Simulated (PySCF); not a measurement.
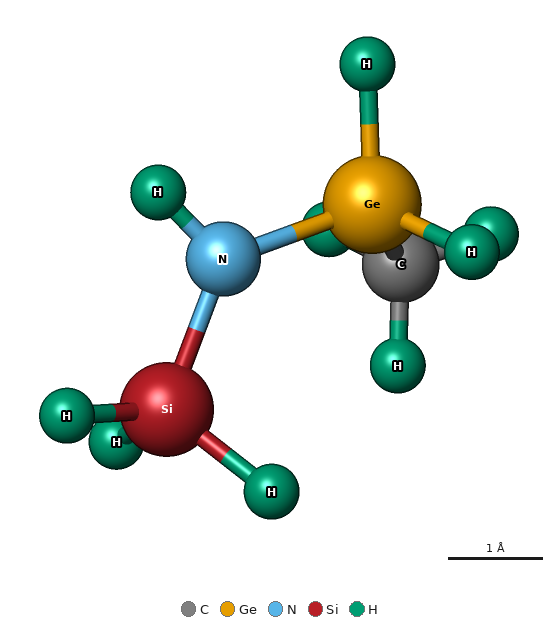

**Figure 1.** The structure (ball-and-stick view, seen at a tilt). Sticks mark near contacts. Bond lengths as drawn: C–Ge 1.97 Å, C–H 1.09 Å, Ge–H 1.51 Å, Ge–N 1.82 Å, H–N 1.01 Å, H–Si 1.46 to 1.47 Å and N–Si 1.73 Å.

## CH9GeNSi: NMR shielding calculation

The run: NMR shielding calculation of CH9GeNSi, SMILES [CH3][GeH2][NH][SiH3]. Method and program: GIAO WP04/aug-cc-pVDZ NMR shielding, non-relativistic, gas phase (PySCF 2.14.0).

The geometry comes from this level: GFN2-xTB. It belongs to a series of runs on one base structure; here: WP04/aug-cc-pVDZ; conv 1e-06. Figures and captions count atoms from 1; the log counts them from 0 in places.

Input:
```
{"job": {"kind": "nmr", "xc": "WP04", "basis": "aug-cc-pVDZ", "pop": true, "scf": {"conv": 1e-06}}, "charge": 0, "multiplicity": 1}
C     -1.823649     0.577850    -0.626316
Ge    -0.788224    -1.033808    -0.173683
N      1.003340    -0.757381    -0.373552
Si     1.905657     0.593197     0.214370
H     -1.507692     1.409280    -0.000429
H     -2.887136     0.418954    -0.471086
H     -1.667910     0.857180    -1.665660
H     -1.012748    -1.427663     1.263813
H     -1.109560    -2.217634    -1.050681
H      1.433684    -1.259580    -1.132494
H      1.408823     0.869504     1.562128
H      3.308336     0.175051     0.193842
H      1.732691     1.795536    -0.619229
```

The first line tells a small driver script what to run in PySCF; the rest is the geometry in Å.

Run on 1 CPU thread, shared host.

Launch command:
```bash
OMP_NUM_THREADS=1 python <driver script> task.json out
```

Log:
```
final grid: 95512 points
cycle   1  E = -2481.5793411705  dE = -4.807e-01  |g| = 8.036e-01  |ddm| = 1.006e+01
cycle   2  E = -2481.2807898395  dE =  2.986e-01  |g| = 1.332e+00  |ddm| = 4.015e+00
cycle   3  E = -2481.7202748839  dE = -4.395e-01  |g| = 1.671e-01  |ddm| = 2.501e+00
cycle   4  E = -2481.7265583942  dE = -6.284e-03  |g| = 6.625e-02  |ddm| = 4.837e-01
cycle   5  E = -2481.7277170435  dE = -1.159e-03  |g| = 8.902e-03  |ddm| = 1.595e-01
cycle   6  E = -2481.7277443352  dE = -2.729e-05  |g| = 2.075e-03  |ddm| = 2.994e-02
cycle   7  E = -2481.7277455545  dE = -1.219e-06  |g| = 3.111e-04  |ddm| = 7.708e-03
cycle   8  E = -2481.7277455794  dE = -2.491e-08  |g| = 8.973e-05  |ddm| = 1.470e-03
converged SCF energy = -2481.7277455794

GIAO shielding tensors (ppm)
atom      isotropic    diamagn.    paramagn.     s11        s22        s33       span
  0 C      186.776     179.385       7.392    176.850    187.290    196.189     19.339
  1 Ge    1530.826    2756.778   -1225.951   1415.444   1551.815   1625.220    209.776
  2 N      264.829     288.092     -23.263    245.958    263.301    285.228     39.270
  3 Si     450.476     879.927    -429.452    413.100    433.242    505.085     91.985
  4 H       31.554      27.223       4.331     27.239     30.175     37.247     10.009
  5 H       31.930      35.171      -3.240     27.600     28.556     39.635     12.035
  6 H       31.688      28.446       3.242     27.738     29.127     38.199     10.460
  7 H       27.695      27.253       0.443     20.780     23.324     38.981     18.201
  8 H       27.801      26.357       1.445     21.161     23.259     38.985     17.825
  9 H       32.848      40.004      -7.157     23.486     30.294     44.763     21.277
 10 H       28.166      32.283      -4.117     24.868     26.700     32.931      8.063
 11 H       27.931      28.247      -0.316     24.147     25.893     33.752      9.605
 12 H       27.745      31.327      -3.582     23.758     26.107     33.368      9.610
```

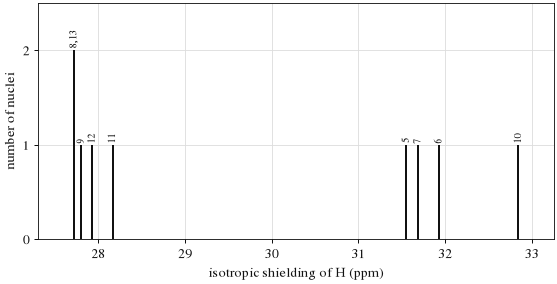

**Figure 2.** Isotropic shieldings of the hydrogen nuclei in this fixed geometry, labelled by atom number; shielding grows to the right, so chemical shift grows to the left. The least shielded is H8 (27.7 ppm), the most shielded H10 (32.8 ppm).

Results in brief:

- outcome: converged
- total energy: −2481.727746 hartree
- HOMO: −8.00 eV
- LUMO: −1.45 eV
- dipole moment: 0.93 D
- isotropic shielding, C: 186.8 ppm
- isotropic shielding, Ge: 1530.8 ppm
- isotropic shielding, N: 264.8 ppm
- isotropic shielding, Si: 450.5 ppm
- isotropic shielding, H: 27.7 to 32.8 ppm
- wall time: 38 s
- peak memory: 0.82 GiB

Notes:

Settings chosen away from the usual ones: WP04/aug-cc-pVDZ; conv 1e-06. Spin–orbit coupling is left out, which matters for the heavy atoms.

Hardware used: one thread of Arm Neoverse N1. The machine was shared with other jobs.
